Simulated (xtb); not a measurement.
**CH3AlClO (SMILES C[O][Al][Cl]): GFN2-xTB**

Aim: a geometry optimisation of CH3AlClO. 

The results are computed with xtb 6.7.1.

2 further runs of the same task are left out: 2 set aside as unsound or not needed.

## 1. The system as given

CH3AlClO: 7 atoms, total charge 0, spin state doublet. As SMILES, `C[O][Al][Cl]`. All atoms were displaced at random from a relaxed shape. The run starts from this shape.

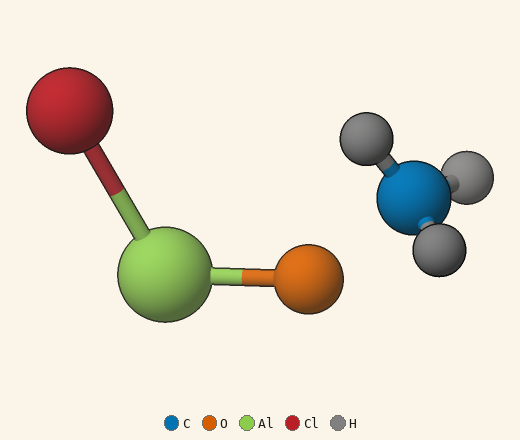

Viewed from a chosen angle; carbon blue, oxygen orange, aluminium green, chlorine red, hydrogen grey.

## 2. A structure relaxation at GFN2-xTB

Contents of start.xyz:

```xyz
7
CH3AlClO
C     -0.042230     0.988380     0.438880
O      0.885360    -0.172300    -0.272440
Al     0.765480    -1.711550    -0.753530
Cl    -1.217970    -2.666600    -0.515410
H     -0.079460     1.680190    -0.307160
H     -0.781830     0.492990     0.591240
H      0.450870     1.153050     1.104300
```

Run with:

```console
$ xtb --opt extreme -u 1 -- start.xyz | tee run.log
```

What it wrote:

```text
* xtb version 6.7.1
   ID    Z sym.   atoms
    1    6 C      1
    2    8 O      2
    3   13 Al     3
    4   17 Cl     4
    5    1 H      5-7

           -------------------------------------------------
          |                Calculation Setup                |
           -------------------------------------------------

          program call               : xtb --opt extreme -u 1 -- start.xyz
          coordinate file            : start.xyz
          omp threads                :                     1

           -------------------------------------------------
          |                 G F N 2 - x T B                 |
           -------------------------------------------------

      * Hamiltonian:
        H0-scaling (s, p, d)           1.850000    2.230000    2.230000
        zeta-weighting                 0.500000
      * Dispersion:
        s8                             2.700000
        a1                             0.520000
        a2                             5.000000
        s9                             5.000000
      * Repulsion:
        kExp                           1.500000    1.000000
        rExp                           1.000000
      * Coulomb:
        alpha                          2.000000
        third order                    shell-resolved
        anisotropic                    true
        a3                             3.000000
        a5                             4.000000
        cn-shift                       1.200000
        cn-exp                         4.000000
        max-rad                        5.000000

          ...................................................
          :                      SETUP                      :
          :.................................................:
          :  # basis functions                  31          :
          :  # atomic orbitals                  29          :
          :  # shells                           13          :
          :  # electrons                        23          :
          :  max. iterations                   250          :
          :  Hamiltonian                  GFN2-xTB          :
          :  restarted?                      false          :
          :  GBSA solvation                  false          :
          :  PC potential                    false          :
          :  electronic temp.          300.0000000     K    :
          :  accuracy                    1.0000000          :
          :  -> integral cutoff          0.2500000E+02      :
          :  -> integral neglect         0.1000000E-07      :
          :  -> SCF convergence          0.1000000E-05 Eh   :
          :  -> wf. convergence          0.1000000E-03 e    :
          :  Broyden damping             0.4000000          :
          :  net charge                          0          :
          :  unpaired electrons                  1          :
          ...................................................

 iter      E             dE          RMSdq      gap      omega  full diag
   1    -13.4920268 -0.134920E+02  0.971E+00    2.71       0.0  T
   2    -13.5244407 -0.324140E-01  0.557E+00    3.27       1.0  T
   3    -13.5275507 -0.310998E-02  0.207E+00    3.77       1.0  T
[... 10 lines of this table left out ...]
  14    -13.5291361 -0.343483E-08  0.237E-04    3.81     159.4  T

   *** convergence criteria satisfied after 14 iterations ***

         #    Occupation            Energy/Eh            Energy/eV
      -------------------------------------------------------------
         1        2.0000           -1.0359475             -28.1896
       ...           ...                  ...                  ...
         6        2.0000           -0.5281837             -14.3726
         7        2.0000           -0.4687711             -12.7559
         8        2.0000           -0.4547973             -12.3757
[... 8 lines of this table left out ...]
        17                         -0.0821521              -2.2355
       ...                                ...                  ...
        29                          0.9166884              24.9444
      -------------------------------------------------------------
                  HL-Gap            0.1398674 Eh            3.8060 eV
             Fermi-level           -0.3279907 Eh           -8.9251 eV

 SCC (total)                   0 d,  0 h,  0 min,  0.004 sec
 SCC setup                      ...        0 min,  0.000 sec (  1.671%)
 Dispersion                     ...        0 min,  0.000 sec (  0.749%)
 classical contributions        ...        0 min,  0.000 sec (  0.351%)
 integral evaluation            ...        0 min,  0.001 sec ( 16.111%)
 iterations                     ...        0 min,  0.002 sec ( 53.385%)
 molecular gradient             ...        0 min,  0.001 sec ( 25.880%)
 printout                       ...        0 min,  0.000 sec (  1.650%)

[... 3 lines left out ...]
         :: total energy             -13.302729409591 Eh    ::
[... 39 lines left out ...]
          :   energy convergence         0.5000000E-07 Eh   :
          :   grad. convergence          0.5000000E-04 Eh/α :
[... 26 lines left out ...]
 * total energy  :   -13.3027294 Eh     change       -0.1191793E-09 Eh
[... 16 lines left out ...]
 * total energy  :   -13.4039559 Eh     change       -0.1012265E+00 Eh
[... 16 lines left out ...]
 * total energy  :   -13.4187409 Eh     change       -0.1478498E-01 Eh
[... 16 lines left out ...]
 * total energy  :   -13.4225962 Eh     change       -0.3855298E-02 Eh
[... 16 lines left out ...]
 * total energy  :   -13.4244092 Eh     change       -0.1812998E-02 Eh
[... 16 lines left out ...]
 * total energy  :   -13.4262543 Eh     change       -0.1845128E-02 Eh
[... 16 lines left out ...]
 * total energy  :   -13.4284221 Eh     change       -0.2167772E-02 Eh
[... 16 lines left out ...]
 * total energy  :   -13.4305616 Eh     change       -0.2139536E-02 Eh
[... 16 lines left out ...]
 * total energy  :   -13.4321024 Eh     change       -0.1540730E-02 Eh
[... 16 lines left out ...]
 * total energy  :   -13.4323810 Eh     change       -0.2786806E-03 Eh
[... 16 lines left out ...]
 * total energy  :   -13.4326882 Eh     change       -0.3071272E-03 Eh
[... 16 lines left out ...]
 * total energy  :   -13.4328697 Eh     change       -0.1815655E-03 Eh
[... 16 lines left out ...]
 * total energy  :   -13.4329278 Eh     change       -0.5804641E-04 Eh
[... 16 lines left out ...]
 * total energy  :   -13.4330033 Eh     change       -0.7553612E-04 Eh
[... 16 lines left out ...]
 * total energy  :   -13.4330629 Eh     change       -0.5960140E-04 Eh
[... 16 lines left out ...]
 * total energy  :   -13.4330869 Eh     change       -0.2396067E-04 Eh
[... 16 lines left out ...]
 * total energy  :   -13.4331106 Eh     change       -0.2372060E-04 Eh
[... 16 lines left out ...]
 * total energy  :   -13.4331288 Eh     change       -0.1823628E-04 Eh
[... 16 lines left out ...]
 * total energy  :   -13.4331491 Eh     change       -0.2029495E-04 Eh
[... 16 lines left out ...]
 * total energy  :   -13.4331629 Eh     change       -0.1381254E-04 Eh
[... 27 lines left out ...]
 * total energy  :   -13.4331732 Eh     change       -0.1021414E-04 Eh
[... 18 lines left out ...]
 * total energy  :   -13.4331783 Eh     change       -0.5104286E-05 Eh
[... 16 lines left out ...]
 * total energy  :   -13.4331792 Eh     change       -0.9410764E-06 Eh
[... 17 lines left out ...]
 * total energy  :   -13.4331802 Eh     change       -0.1000768E-05 Eh
[... 18 lines left out ...]
 * total energy  :   -13.4331813 Eh     change       -0.1101737E-05 Eh
[... 17 lines left out ...]
 * total energy  :   -13.4331819 Eh     change       -0.5547845E-06 Eh
[... 17 lines left out ...]
 * total energy  :   -13.4331822 Eh     change       -0.3878357E-06 Eh
[... 17 lines left out ...]
 * total energy  :   -13.4331827 Eh     change       -0.4323042E-06 Eh
[... 17 lines left out ...]
 * total energy  :   -13.4331830 Eh     change       -0.3022276E-06 Eh
[... 16 lines left out ...]
 * total energy  :   -13.4331830 Eh     change       -0.6281909E-07 Eh
[... 15 lines left out ...]
 * total energy  :   -13.4331831 Eh     change       -0.8996199E-08 Eh
[... 4 lines left out ...]
   *** GEOMETRY OPTIMIZATION CONVERGED AFTER 31 ITERATIONS ***
[... 2 lines left out ...]
 total energy gain   :        -0.1304536 Eh      -81.8609 kcal/mol
[... 15 lines left out ...]
 final structure:
[... 29 lines left out ...]
          |                Final Singlepoint                |
[... 18 lines left out ...]
          :  -> SCF convergence          0.1000000E-05 Eh   :
          :  -> wf. convergence          0.1000000E-03 e    :
[... 10 lines left out ...]
   *** convergence criteria satisfied after 3 iterations ***
[... 16 lines left out ...]
 SCC (total)                   0 d,  0 h,  0 min,  0.002 sec
 SCC setup                      ...        0 min,  0.000 sec (  1.661%)
 Dispersion                     ...        0 min,  0.000 sec (  0.523%)
 classical contributions        ...        0 min,  0.000 sec (  0.210%)
 integral evaluation            ...        0 min,  0.001 sec ( 27.325%)
 iterations                     ...        0 min,  0.000 sec ( 20.129%)
 molecular gradient             ...        0 min,  0.001 sec ( 46.687%)
 printout                       ...        0 min,  0.000 sec (  3.155%)

         :::::::::::::::::::::::::::::::::::::::::::::::::::::
         ::                     SUMMARY                     ::
         :::::::::::::::::::::::::::::::::::::::::::::::::::::
         :: total energy             -13.433183050017 Eh    ::
         :: gradient norm              0.000010374741 Eh/a0 ::
         :: HOMO-LUMO gap              3.852789588548 eV    ::
         ::.................................................::
         :: SCC energy               -13.515597516500 Eh    ::
         :: -> isotropic ES            0.034079193778 Eh    ::
         :: -> anisotropic ES          0.004137864412 Eh    ::
         :: -> anisotropic XC         -0.002049287002 Eh    ::
         :: -> dispersion             -0.003255836471 Eh    ::
         :: repulsion energy           0.082414466483 Eh    ::
         :: add. restraining           0.000000000000 Eh    ::
         :: total charge               0.000000000000 e     ::
         :::::::::::::::::::::::::::::::::::::::::::::::::::::

           -------------------------------------------------
          |                Property Printout                |
           -------------------------------------------------

    * Orbital Energies and Occupations

         #    Occupation            Energy/Eh            Energy/eV
      -------------------------------------------------------------
         1        2.0000           -1.0447285             -28.4285
         2        2.0000           -0.6814903             -18.5443
         3        2.0000           -0.6191766             -16.8487
[... 19 lines of this table left out ...]
        23                          0.0783848               2.1330
       ...                                ...                  ...
        29                          1.1299983              30.7488
      -------------------------------------------------------------
                  HL-Gap            0.1415874 Eh            3.8528 eV
             Fermi-level           -0.3098911 Eh           -8.4326 eV

     #   Z          covCN         q      C6AA      α(0)
     1   6 C        3.631     0.038    20.327     6.491
     2   8 O        1.585    -0.347    19.894     6.019
     3  13 Al       1.511     0.350   202.066    35.073
     4  17 Cl       0.768    -0.177   104.519    15.639
     5   1 H        0.924     0.046     2.369     2.407
     6   1 H        0.924     0.043     2.408     2.427
     7   1 H        0.924     0.046     2.367     2.406

 Mol. C6AA /au·bohr⁶  :       1372.039254
 Mol. C8AA /au·bohr⁸  :      66749.665702
 Mol. α(0) /au        :         70.460424

Wiberg/Mayer (AO) data.
largest (>0.10) Wiberg bond orders for each atom

 ---------------------------------------------------------------------------
     #   Z sym  total        # sym  WBO       # sym  WBO       # sym  WBO
 ---------------------------------------------------------------------------
     1   6 C    3.951 --     6 H    0.981     5 H    0.981     7 H    0.981
                             2 O    0.958
     2   8 O    2.394 --     3 Al   1.390     1 C    0.958
     3  13 Al   2.813 --     2 O    1.390     4 Cl   1.353
     4  17 Cl   1.386 --     3 Al   1.353
     5   1 H    0.998 --     1 C    0.981
     6   1 H    0.998 --     1 C    0.981
     7   1 H    0.998 --     1 C    0.981
 ---------------------------------------------------------------------------

Topologies differ in total number of bonds
Writing topology from bond orders to xtbtopo.mol

molecular dipole:
                 x           y           z       tot (Debye)
 q only:        0.296       0.632       0.122
   full:        0.216       0.627       0.147       1.725
molecular quadrupole (traceless):
                xx          xy          yy          xz          yz          zz
 q only:        1.500      -2.745      -3.372      -0.794      -0.820       1.872
  q+dip:        1.625      -1.890      -3.276      -0.570      -1.054       1.651
   full:        2.156      -2.676      -4.658      -0.682      -1.630       2.502

           -------------------------------------------------
          |                Geometry Summary                 |
           -------------------------------------------------

      molecular mass/u    :       93.4684392
   center of mass at/Å    :       -0.1553243      -1.7445754      -0.5091430
  moments of inertia/u·Å² :        0.9446793E+01   0.3263373E+03   0.3325895E+03
rotational constants/cm⁻¹ :        0.1784482E+01   0.5165708E-01   0.5068600E-01

 * 6 selected distances

     #   Z          #   Z                                           value/Å
     1   6 C        2   8 O                                       1.4064318
     2   8 O        3  13 Al                                      1.6558244
     3  13 Al       4  17 Cl                                      2.0745270 (max)
     1   6 C        5   1 H                                       1.0910137 (min)
     1   6 C        6   1 H                                       1.0912768
     1   6 C        7   1 H                                       1.0910202

 * 4 distinct bonds (by element types)

   Z      Z             #   av. dist./Å        max./Å        min./Å
   1 H    6 C           3     1.0911036     1.0912768     1.0910137
   6 C    8 O           1     1.4064318     1.4064318     1.4064318
   8 O   13 Al          1     1.6558244     1.6558244     1.6558244
  13 Al  17 Cl          1     2.0745270     2.0745270     2.0745270

optimized geometry written to: xtbopt.xyz

           -------------------------------------------------
          | TOTAL ENERGY              -13.433183050017 Eh   |
          | GRADIENT NORM               0.000010374741 Eh/α |
          | HOMO-LUMO GAP               3.852789588548 eV   |
           -------------------------------------------------

------------------------------------------------------------------------
------------------------------------------------------------------------
 total:
 * wall-time:     0 d,  0 h,  0 min,  0.105 sec
 *  cpu-time:     0 d,  0 h,  0 min,  0.105 sec
 * ratio c/w:     1.000 speedup
 SCF:
 * wall-time:     0 d,  0 h,  0 min,  0.004 sec
 *  cpu-time:     0 d,  0 h,  0 min,  0.004 sec
 * ratio c/w:     0.995 speedup
 ANC optimizer:
 * wall-time:     0 d,  0 h,  0 min,  0.095 sec
 *  cpu-time:     0 d,  0 h,  0 min,  0.095 sec
 * ratio c/w:     1.000 speedup
```

Standard error:

```text
normal termination of xtb
```

Run time: 0.13 s. Hardware: 1 thread of Intel Xeon 6975P-C (Granite Rapids), shared host.

Steps, from the record of the run:

| step | energy from the first frame kept (eV) |
| --- | --- |
| 0 | 0.0000 |
| 2 | -3.1568 |
| 4 | -3.3111 |
| 6 | -3.4203 |
| 8 | -3.5204 |
| 10 | -3.5364 |
| 12 | -3.5429 |
| 14 | -3.5466 |
| 16 | -3.5479 |
| 18 | -3.5489 |
| 20 | -3.5496 |
| 22 | -3.5497 |
| 24 | -3.5498 |
| 26 | -3.5498 |
| 28 | -3.5498 |
| 30 | -3.5498 |

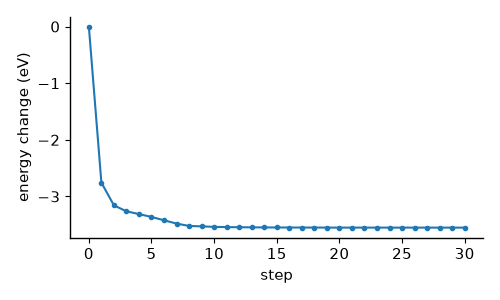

Energy along the run.

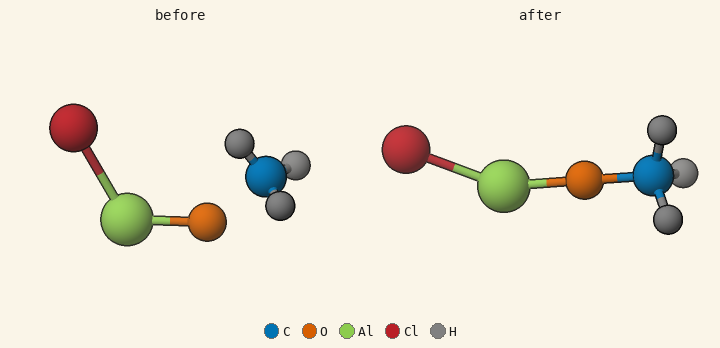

Before and after, at one scale.

After the run. Bond lengths: C1–O2 1.406 Å, O2–Al3 1.656 Å, Al3–Cl4 2.075 Å, C1–H5 1.091 Å, C1–H6 1.091 Å, C1–H7 1.091 Å. Angles: C1–O2–Al3 179.5°, O2–Al3–Cl4 151.8°, O2–C1–H5 109.6°, O2–C1–H6 109.7°, O2–C1–H7 109.6°, H5–C1–H6 109.3°, H5–C1–H7 109.3°, H6–C1–H7 109.3°.

## 3. Summary of results

Level: GFN2-xTB.

```
                      quantity         value
       total energy at the end  -13.43318 Eh
                 dipole moment        1.73 D
   HOMO energy (partly filled)      -8.62 eV
                   LUMO energy      -4.77 eV
             dispersion energy  -8.55 kJ/mol
mean polarisability (D4 model)    70.5 bohr³
```

At the final geometry: Bond lengths: C1–O2 1.406 Å, O2–Al3 1.656 Å, Al3–Cl4 2.075 Å, C1–H5 1.091 Å, C1–H6 1.091 Å, C1–H7 1.091 Å. Angles: C1–O2–Al3 179.5°, O2–Al3–Cl4 151.8°, O2–C1–H5 109.6°, O2–C1–H6 109.7°, O2–C1–H7 109.6°, H5–C1–H6 109.3°, H5–C1–H7 109.3°, H6–C1–H7 109.3°. The optimisation took 31 steps and changed the energy by -3.550 eV.
